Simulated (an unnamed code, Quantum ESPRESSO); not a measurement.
# V(100), 5 layers: capacitance across a vacuum gap, part 5 of 6

Wanted: the capacitance of V(100), 5 layers by the effective screening medium.

Quantum ESPRESSO 7.5; plane-wave DFT, PBE, GBRV ultrasoft pseudopotentials; geometry by the unnamed code with PAW datasets.

So far. Step 8 (SCF with pw.x: charge 0.0547 e): The electrode's potential over the Fermi level goes from 5.386 to 7.205 eV, the far face's from 3.835 to 3.833 eV. Step 8 (SCF with pw.x: charge 0.0547 e): Gauss's law asks for a slope of 180.95 q/A = 1.085 eV/Å in the gap; the run gives 1.085.

### 10. Self-consistent run: constant Fermi level -4.0 eV

GC-SCF turns the question round: the Fermi level is set (gcscf_mu, against the electrode) and the charge is found.

File mu0.in:

```
&control
  prefix = 'mu0'
  outdir = './out'
  pseudo_dir = './pseudo'
  calculation = 'scf'
  tprnfor = .true.
/
&system
  ibrav = 0
  nat = 5
  ntyp = 1
  ecutwfc = 40
  ecutrho = 200
  occupations = 'smearing'
  smearing = 'mv'
  degauss = 0.02
  assume_isolated = 'esm'
  esm_bc = 'bc3'
  lgcscf = .true.
  gcscf_mu = -4.0
  gcscf_conv_thr = 0.001
/
&electrons
  conv_thr = 1e-09
  mixing_beta = 0.2
  electron_maxstep = 160
  mixing_mode = 'TF'
  diagonalization = 'rmm-davidson'
  diago_rmm_conv = .false.
  diago_full_acc = .true.
/
ATOMIC_SPECIES
  V   50.9415  v_pbe_v1.4.uspp.F.UPF
CELL_PARAMETERS angstrom
  3.02000000000000 0.00000000000000 0.00000000000000
  0.00000000000000 3.02000000000000 0.00000000000000
  0.00000000000000 0.00000000000000 21.04000000000000
ATOMIC_POSITIONS crystal
  V   0.000000000000 0.000000000000 -0.019179151804
  V   0.500000000000 0.500000000000 0.052588909096
  V   0.000000000000 0.000000000000 0.124356969896
  V   0.500000000000 0.500000000000 0.196161573376
  V   -0.000000000000 -0.000000000000 0.256821737355
K_POINTS automatic
  8 8 1 0 0 0
```

Launch:

```bash
> OMP_NUM_THREADS=1 mpirun -n 4 pw.x -nk 4 -in mu0.in > mu0.out
```

What it wrote:

```text
[banner, memory and clock lines left out]
Program PWSCF v.7.5 starts
[citation notice left out]

[...]
Message from routine iosys:
[...]
Message from routine setup:
[...]
bravais-lattice index     =            0
     lattice parameter (alat)  =       5.7070  a.u.
     unit-cell volume          =    1294.9596 (a.u.)^3
     number of atoms/cell      =            5
     number of atomic types    =            1
     number of electrons       =        65.00
     number of Kohn-Sham states=           40
     kinetic-energy cutoff     =      40.0000  Ry
     charge density cutoff     =     200.0000  Ry
     scf convergence threshold =      1.0E-09
     mixing beta               =       0.2000
     number of iterations used =            8  TF        mixing
     Exchange-correlation=  SLA  PW   PBX  PBC
                           (   1   4   3   4   0   0   0)

     Effective Screening Medium Method
     Boundary Conditions: Vacuum-Slab-Metal
     total charge in unit cell        =   0.0000
     grid points for fit at edges     =        4

     >>>>> Grand-Canonical SCF is activated <<<<<
     Initial Total Charge  =     0.000000 e
     Target Fermi Energy   =    -4.000000 eV
     Thr. of Fermi Energy  =     0.001000 eV
     Wave-shift of Kerker  =     0.400000 bohr^-1
     Wave-shift of Hartree =     1.500000 bohr^-1
     Mixing Rate of Fermi  =     0.050000

[...]
PseudoPot. # 1 for V  read from file:
     ./pseudo/v_pbe_v1.4.uspp.F.UPF
     Pseudo is Ultrasoft + core correction, Zval = 13.0
     Generated by new atomic code, or converted to UPF format
     Using radial grid of  853 points,  6 beta functions with:
                l(1) =   0
                l(2) =   0
                l(3) =   1
                l(4) =   1
                l(5) =   2
                l(6) =   2
     Q(r) pseudized with  8 coefficients,  rinner =    1.100   1.100   1.100
                                                       1.100   1.100

     atomic species   valence    mass     pseudopotential
     V                13.00    50.94150     V ( 1.00)

      8 Sym. Ops. (no inversion) found

[...]
number of k points=    15  Marzari-Vanderbilt smearing, width (Ry)=  0.0200
[...]
Dense  grid:    61879 G-vectors     FFT dimensions: (  25,  25, 180)

     Smooth grid:    44357 G-vectors     FFT dimensions: (  24,  24, 162)

     Check: negative core charge=   -0.000003

     Initial potential from superposition of free atoms

     starting charge      64.9939, renormalised to      65.0000

     negative rho (up, down):  4.044E-03 0.000E+00
     Starting wfcs are   50 randomized atomic wfcs

     Self-consistent Calculation

     iteration #  1     ecut=    40.00 Ry     beta= 0.20
     Davidson diagonalization with overlap
     ethr =  1.00E-05,  avg # of iterations = 43.9

     negative rho (up, down):  4.838E-03 0.000E+00

     total energy              =    -725.13892001 Ry
     estimated scf accuracy    <       0.95666142 Ry

     total charge of GC-SCF    =      -0.01786091 e
     the Fermi energy          =      -8.74582745 eV
                        (error :       4.74582745 eV)

     iteration #  2     ecut=    40.00 Ry     beta= 0.20
[...]
negative rho (up, down):  4.645E-03 0.000E+00

[...]
total energy              =    -725.30294954 Ry
     estimated scf accuracy    <       1.22056227 Ry

     total charge of GC-SCF    =      -0.02738946 e
     the Fermi energy          =      -6.37557431 eV
                        (error :       2.37557431 eV)

     iteration #  3     ecut=    40.00 Ry     beta= 0.20
     RMM-DIIS diagonalization
[...]
negative rho (up, down):  4.779E-03 0.000E+00

[...]
total energy              =    -725.33603281 Ry
     estimated scf accuracy    <       0.20202587 Ry

     total charge of GC-SCF    =      -0.02913074 e
     the Fermi energy          =      -4.94233151 eV
                        (error :       0.94233151 eV)

     iteration #  4     ecut=    40.00 Ry     beta= 0.20
     RMM-DIIS diagonalization
[...]
negative rho (up, down):  5.114E-03 0.000E+00

[...]
total energy              =    -725.22434864 Ry
     estimated scf accuracy    <       0.11230579 Ry

     total charge of GC-SCF    =      -0.03631980 e
     the Fermi energy          =      -4.85949162 eV
                        (error :       0.85949162 eV)

     iteration #  5     ecut=    40.00 Ry     beta= 0.20
[...]
negative rho (up, down):  5.505E-03 0.000E+00

[...]
total energy              =    -725.17589750 Ry
     estimated scf accuracy    <       0.13655209 Ry

     total charge of GC-SCF    =      -0.03508395 e
     the Fermi energy          =      -3.92221286 eV
                        (error :       0.07778714 eV)

     iteration #  6     ecut=    40.00 Ry     beta= 0.20
     RMM-DIIS diagonalization
[...]
negative rho (up, down):  5.479E-03 0.000E+00

[...]
total energy              =    -725.17170159 Ry
     estimated scf accuracy    <       0.15150856 Ry

     total charge of GC-SCF    =      -0.03304210 e
     the Fermi energy          =      -3.83303405 eV
                        (error :       0.16696595 eV)

[...]
iteration # 48     ecut=    40.00 Ry     beta= 0.20
     RMM-DIIS diagonalization
[...]
negative rho (up, down):  5.709E-03 0.000E+00

[...]
total energy              =    -725.16182268 Ry
     estimated scf accuracy    <          3.9E-09 Ry

     total charge of GC-SCF    =       0.00516058 e
     the Fermi energy          =      -3.99953892 eV
                        (error :       0.00046108 eV)

     iteration # 49     ecut=    40.00 Ry     beta= 0.20
     RMM-DIIS diagonalization
[...]
negative rho (up, down):  5.718E-03 0.000E+00

[...]
total energy              =    -725.16178211 Ry
     estimated scf accuracy    <          1.8E-09 Ry

     total charge of GC-SCF    =       0.00518302 e
     the Fermi energy          =      -3.99963687 eV
                        (error :       0.00036313 eV)

     iteration # 50     ecut=    40.00 Ry     beta= 0.20
[...]
negative rho (up, down):  5.725E-03 0.000E+00

[...]
total energy              =    -725.16178360 Ry
     estimated scf accuracy    <          1.1E-09 Ry

     total charge of GC-SCF    =       0.00518939 e
     the Fermi energy          =      -3.99974410 eV
                        (error :       0.00025590 eV)

     iteration # 51     ecut=    40.00 Ry     beta= 0.20
     RMM-DIIS diagonalization
[...]
negative rho (up, down):  5.727E-03 0.000E+00

[...]
End of self-consistent calculation

          k = 0.0000 0.0000 0.0000 (  5501 PWs)   bands (ev):

   -68.2279 -68.0785 -67.8264 -67.6782 -67.5015 -42.1328 -42.0455 -42.0147
   -42.0147 -41.9132 -41.9132 -41.7778 -41.6451 -41.6451 -41.5384 -41.3910
   -41.3910 -41.2824 -41.1771 -41.1771 -10.1448  -8.7910  -7.2080  -6.9619
    -6.7574  -6.3763  -6.1829  -4.7752  -4.0073  -3.8933  -3.8140  -3.7733
    -3.7733  -3.5884  -3.5884  -3.3687  -3.3687  -3.2844  -3.1343  -2.3853

          k = 0.0000 0.1250 0.0000 (  5505 PWs)   bands (ev):

   -68.2241 -68.0714 -67.8189 -67.6811 -67.5070 -42.1383 -42.0709 -42.0433
   -42.0064 -41.9399 -41.8954 -41.7540 -41.7080 -41.6363 -41.4867 -41.4239
   -41.3992 -41.2580 -41.1955 -41.1934  -9.8480  -8.5359  -7.0533  -6.8163
    -6.5900  -6.3382  -6.0089  -4.8302  -4.2091  -4.1991  -4.0119  -3.9997
    -3.7406  -3.6822  -3.5773  -3.4752  -3.2200  -2.8836  -2.8055  -2.6569

[...]
the Fermi energy is    -3.9998 ev

!    total energy              =    -725.16163648 Ry
     estimated scf accuracy    <          5.5E-10 Ry

!    total charge of GC-SCF    =       0.00526449 e
     smearing contrib. (-TS)   =       0.00193391 Ry
     internal energy E=F+TS    =    -725.16357039 Ry

     The total energy is F=E-TS. E is the sum of the following terms:
     one-electron contribution =  -41756.94675352 Ry
     hartree contribution      =   20859.46787149 Ry
     xc contribution           =     -97.89163790 Ry
     ewald contribution        =   20270.20849727 Ry
     pot.stat. contrib. (-muN) =      -0.00154773 Ry

     convergence has been achieved in  51 iterations

     negative rho (up, down):  5.727E-03 0.000E+00

     Forces acting on atoms (cartesian axes, Ry/au):

     atom    1 type  1   force =     0.00000000    0.00000000    0.05116487
     atom    2 type  1   force =     0.00000000    0.00000000   -0.04007169
     atom    3 type  1   force =     0.00000000    0.00000000   -0.01104329
     atom    4 type  1   force =     0.00000000    0.00000000    0.00206425
     atom    5 type  1   force =     0.00000000    0.00000000   -0.00242562

     Total force =     0.065998     Total SCF correction =     0.000117

[...]
```

This step gave:

- Fermi energy: -4.000 eV
- charge found by GC-SCF: 0.005264 e
- vacuum line at the lower end of the cell, over the Fermi level: 3.836 eV
- slope of the potential above: 0.1076 eV/Å
- vacuum line at the upper end of the cell, over the Fermi level: 4.001 eV

The potential energy, planar mean oscillates, so the rows of the table below give means over windows of 1.52 Å about each position, cut where the curve ends. Its maxima inside the range that stand out by 2 % of the span (Å: eV): 0.3: -5.91, 1.9: -5.94, 3.4: -5.92, 4.8: -9.97. Its minima: -0.3: -14.2, 1.1: -13.9, 2.6: -14.1, 4.2: -14.3, 5.4: -14.6.

Electrostatic potential energy of an electron; zero at the Fermi level. The potential energy, planar mean by z; means over each step:

```csv
z (Å),"potential energy, planar mean (eV)"
-9.76,3.84
-8.24,3.83
-6.72,3.83
-5.20,3.83
-3.68,3.78
-2.16,2.69
-0.64,-8.79
0.88,-9.99
2.40,-10.1
3.92,-10.5
5.44,-10.4
6.96,2.10
8.48,3.73
10.00,3.93
```

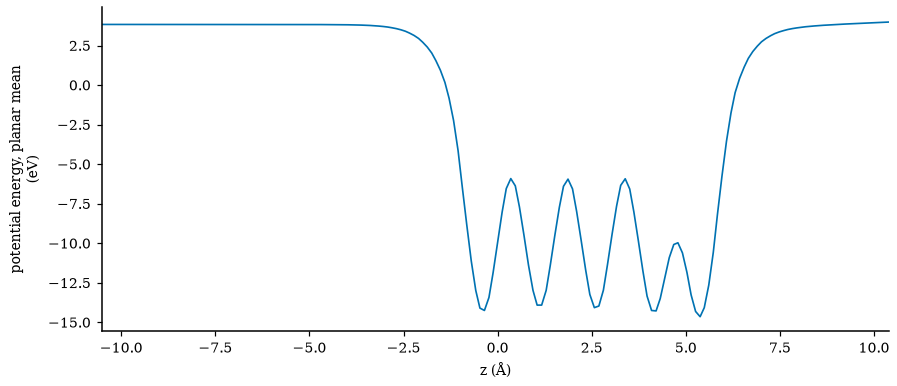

Potential energy, planar mean, plotted against z.

Gauss's law asks for a slope of 180.95 q/A = 0.104 eV/Å in the gap; the run gives 0.108.

### 11. Self-consistent run: constant Fermi level -4.5 eV

mu1.in is the input of step 10 with these lines changed:

```diff
@@ -1,3 +1,3 @@
 &control
-  prefix = 'mu0'
+  prefix = 'mu1'
   outdir = './out'
@@ -19,3 +19,3 @@
   lgcscf = .true.
-  gcscf_mu = -4.0
+  gcscf_mu = -4.5
   gcscf_conv_thr = 0.001
```

Launch:

```bash
> OMP_NUM_THREADS=1 mpirun -n 4 pw.x -nk 4 -in mu1.in > mu1.out
```

What it wrote:

```text
[banner, memory and clock lines left out]
Program PWSCF v.7.5 starts
[...]
Message from routine iosys:
[...]
Message from routine setup:
[...]
number of electrons       =        65.00
     number of Kohn-Sham states=           40
     kinetic-energy cutoff     =      40.0000  Ry
     charge density cutoff     =     200.0000  Ry
[...]
number of k points=    15  Marzari-Vanderbilt smearing, width (Ry)=  0.0200
[...]
Dense  grid:    61879 G-vectors     FFT dimensions: (  25,  25, 180)
[...]
negative rho (up, down):  4.044E-03 0.000E+00
     Starting wfcs are   50 randomized atomic wfcs
[...]
negative rho (up, down):  4.841E-03 0.000E+00
[...]
estimated scf accuracy    <       0.95250689 Ry
[...]
the Fermi energy          =      -8.77082745 eV
[...]
negative rho (up, down):  4.650E-03 0.000E+00
[...]
estimated scf accuracy    <       1.17122208 Ry
[...]
the Fermi energy          =      -6.57634128 eV
[...]
negative rho (up, down):  4.773E-03 0.000E+00
[...]
estimated scf accuracy    <       0.21500711 Ry
[...]
the Fermi energy          =      -5.23203518 eV
[...]
negative rho (up, down):  5.153E-03 0.000E+00
[...]
estimated scf accuracy    <       0.11653980 Ry
[...]
the Fermi energy          =      -5.19502480 eV
[...]
negative rho (up, down):  5.522E-03 0.000E+00
[...]
estimated scf accuracy    <       0.18146248 Ry
[...]
the Fermi energy          =      -4.39102952 eV
[...]
negative rho (up, down):  5.478E-03 0.000E+00
[...]
estimated scf accuracy    <       0.13898235 Ry
[...]
the Fermi energy          =      -4.25809627 eV
[...]
negative rho (up, down):  5.584E-03 0.000E+00
[...]
estimated scf accuracy    <       0.02664260 Ry
[...]
the Fermi energy          =      -4.04866630 eV
[...]
negative rho (up, down):  5.511E-03 0.000E+00
[...]
estimated scf accuracy    <       0.03535491 Ry
[...]
the Fermi energy          =      -4.05113373 eV
[...]
negative rho (up, down):  5.556E-03 0.000E+00
[...]
estimated scf accuracy    <       0.00479532 Ry
[...]
the Fermi energy          =      -4.45326895 eV
[...]
negative rho (up, down):  5.559E-03 0.000E+00
[...]
estimated scf accuracy    <       0.00650992 Ry
[...]
the Fermi energy          =      -4.43372577 eV
[...]
negative rho (up, down):  5.541E-03 0.000E+00
[...]
estimated scf accuracy    <       0.00245727 Ry
[...]
the Fermi energy          =      -4.33216868 eV
[...]
negative rho (up, down):  5.531E-03 0.000E+00
[...]
estimated scf accuracy    <       0.00082728 Ry
[...]
the Fermi energy          =      -4.32889210 eV
[...]
negative rho (up, down):  5.745E-03 0.000E+00
[...]
estimated scf accuracy    <       0.00000006 Ry
[...]
the Fermi energy          =      -4.49901457 eV
[...]
negative rho (up, down):  5.760E-03 0.000E+00
[...]
estimated scf accuracy    <       0.00000002 Ry
[...]
the Fermi energy          =      -4.49899055 eV
[...]
negative rho (up, down):  5.736E-03 0.000E+00
[...]
estimated scf accuracy    <       0.00000003 Ry
[...]
the Fermi energy          =      -4.49898011 eV
[...]
negative rho (up, down):  5.726E-03 0.000E+00
[...]
estimated scf accuracy    <       0.00000001 Ry
[...]
the Fermi energy          =      -4.49917010 eV
[...]
negative rho (up, down):  5.715E-03 0.000E+00
[...]
estimated scf accuracy    <       0.00000002 Ry
[...]
the Fermi energy          =      -4.49926930 eV
[...]
negative rho (up, down):  5.712E-03 0.000E+00
[...]
estimated scf accuracy    <          3.4E-09 Ry
[...]
the Fermi energy          =      -4.49937805 eV
[...]
negative rho (up, down):  5.720E-03 0.000E+00
[...]
estimated scf accuracy    <          4.2E-09 Ry
[...]
the Fermi energy          =      -4.49947249 eV
[...]
negative rho (up, down):  5.728E-03 0.000E+00
[...]
estimated scf accuracy    <          3.2E-09 Ry
[...]
the Fermi energy          =      -4.49962776 eV
[...]
negative rho (up, down):  5.728E-03 0.000E+00
[...]
estimated scf accuracy    <          2.3E-09 Ry
[...]
the Fermi energy          =      -4.49978375 eV
[...]
negative rho (up, down):  5.734E-03 0.000E+00
[...]
the Fermi energy is    -4.4999 ev
!    total energy              =    -725.16147196 Ry
     estimated scf accuracy    <          6.8E-10 Ry
!    total charge of GC-SCF    =       0.01342128 e
     smearing contrib. (-TS)   =       0.00196550 Ry
     internal energy E=F+TS    =    -725.16343745 Ry
[...]
one-electron contribution =  -41754.56111684 Ry
     hartree contribution      =   20857.08312558 Ry
     xc contribution           =     -97.88950445 Ry
     ewald contribution        =   20270.20849727 Ry
[...]
convergence has been achieved in  49 iterations
     negative rho (up, down):  5.734E-03 0.000E+00
[...]
Total force =     0.066014     Total SCF correction =     0.000182
[...]
```

Numbers from this step:

| Property | Result |
| --- | --- |
| Fermi energy | -4.500 eV |
| charge found by GC-SCF | 0.01342 e |
| slope of the potential above | 0.2684 eV/Å |
| vacuum line at the upper end of the cell, over the Fermi level | 4.500 eV |

Gauss's law asks for a slope of 180.95 q/A = 0.266 eV/Å in the gap; the run gives 0.268.

(Continued in part 6 of 6.)

[Logs are printed without paths, hosts, clocks, repeated set-up lines and the standing remarks that a program may print on its own settings, such as how far it seeks lower states.]

[Hosts, paths, dates, database ids (printed as entryN), source tags and the programs' standing remarks are cut or masked in the printed files.]

[Maps of the electrostatic potential energy from the unnamed code leave out the sawtooth potential of an applied field or a dipole correction, so their vacuum need not be flat; planar profiles and work functions include it.]
